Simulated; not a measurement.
# CH₆AlBO: what the fields show

```yaml
atoms:
  - { symbol: O, position_ang: [-1.3797, 1.1537, -0.9514] }
  - { symbol: B, position_ang: [-0.0832, 1.0038, -0.5482] }
  - { symbol: C, position_ang: [0.5430, -0.4011, -0.5392] }
  - { symbol: Al, position_ang: [0.2216, -1.2420, 1.2020] }
  - { symbol: H, position_ang: [-1.6839, 2.0617, -0.8992] }
  - { symbol: H, position_ang: [0.5159, 1.9743, -0.1550] }
  - { symbol: H, position_ang: [1.6338, -0.3516, -0.6311] }
  - { symbol: H, position_ang: [0.1169, -1.0697, -1.2928] }
  - { symbol: H, position_ang: [-0.7295, -2.5078, 1.3125] }
  - { symbol: H, position_ang: [0.9283, -0.6723, 2.5055] }
```

Geometry: PBE0-D4/def2-TZVP.

The calculation used an electronic-structure code, RKS PBE0-D4/def2-TZVPP.

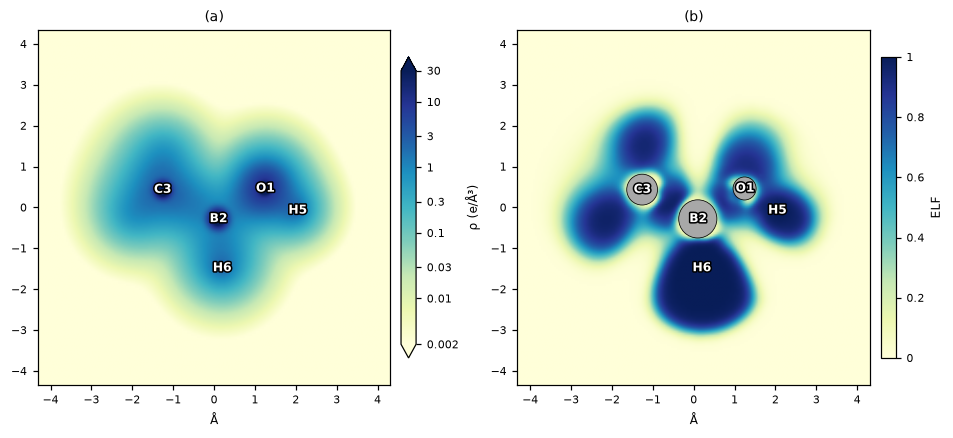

Figure 1. (a) total electron density; (b) ELF on the plane of atoms O1, B2 and C3. Grey discs cover the atomic cores in the ELF map.

**Interpret the plot.**

The plane passes through O, B, C and H nuclei.
B–O (1.37 Å): ρ at the midpoint is about 2.1 e/Å³; the ELF peaks at about 0.90 between the atoms; a polar covalent bond.
C–B (1.54 Å): ρ at the midpoint is about 1.5 e/Å³; the ELF peaks at about 0.95 between the atoms, as expected for a covalent bond.
O–H (0.96 Å): ρ is about 3.9 e/Å³ halfway; the ELF climbs to about 1 towards the hydrogen, as it does in any bond to H (an ordinary covalent bond to hydrogen).
B–H (1.21 Å): ρ at the midpoint is about 1.2 e/Å³; the ELF climbs to about 1 towards the hydrogen: a covalent bond by its length.
The ELF also peaks beside O1, away from the bonds: lone-pair regions.

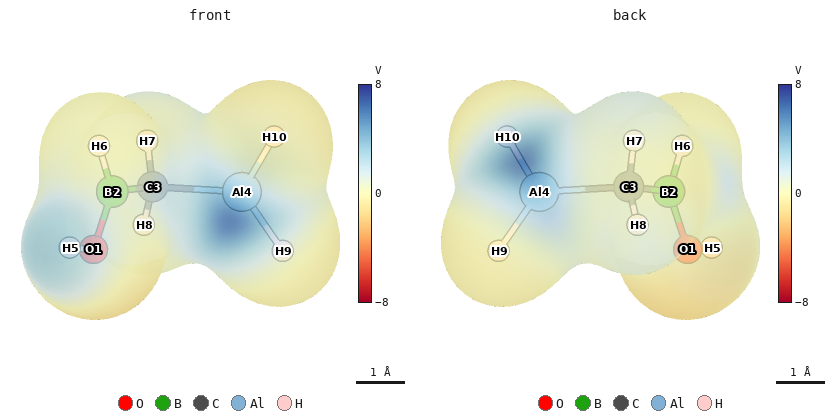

Figure 2. The molecular electrostatic potential painted on the density surface at 0.004 e/bohr³, seen from the front and from behind; red is negative and blue positive.

**Where is the surface potential most negative and most positive?**

The most negative region (about −1.4 V) lies over O1, the most positive (about +5.9 V) over Al4. O1 is a likely acceptor of a hydrogen bond.

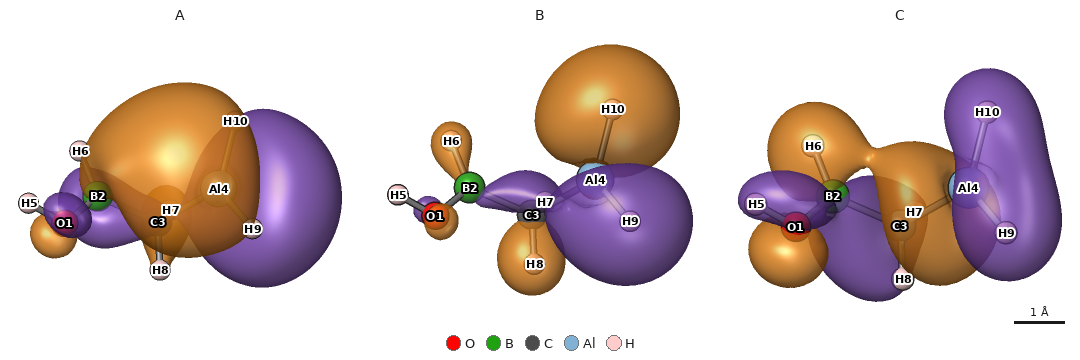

Figure 3. Three frontier orbitals at ±0.06 Å⁻³ᐟ² (orange and purple are the two phases), in no order.

**Which picture is the HOMO−1, the HOMO and the LUMO?**

B is the HOMO−1 (−8.32 eV). By Hirshfeld shares it lies mainly on Al4 (about 35 %), H10 (about 35 %) and H9 (about 25 %). C is the HOMO (−7.89 eV). Its weight (Hirshfeld) is mainly on C3 (about 40 %), Al4 (about 20 %), B2 (about 10 %), O1 (about 10 %) and H9 (about 10 %). A is the LUMO (−1.43 eV). Its weight (Hirshfeld) is mainly on Al4 (about 70 %) and B2 (about 10 %).

**What is the HOMO–LUMO gap?**

6.46 eV between the orbital energies.

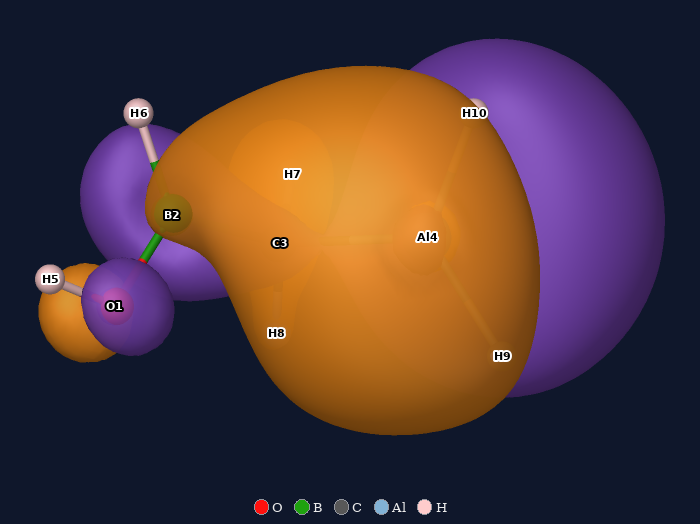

Figure 4. One frontier orbital at ±0.06 Å⁻³ᐟ² (orange and purple are the two phases), seen at a tilt.

**Which orbital is it: HOMO or LUMO?**

The LUMO, at −1.43 eV. By Hirshfeld shares it lies mainly on Al4 (about 70 %) and B2 (about 10 %).

Run time: the PBE0-D4/def2-TZVPP single point behind this (10 atoms in its input) needed 3.6 s on 2 threads of Arm Neoverse V1. Command: `dft run in.yaml --threads 2 --pin off --events-out ev --progress --plain --max-ram 4352MiB`. The host was shared, and the program was a development build.
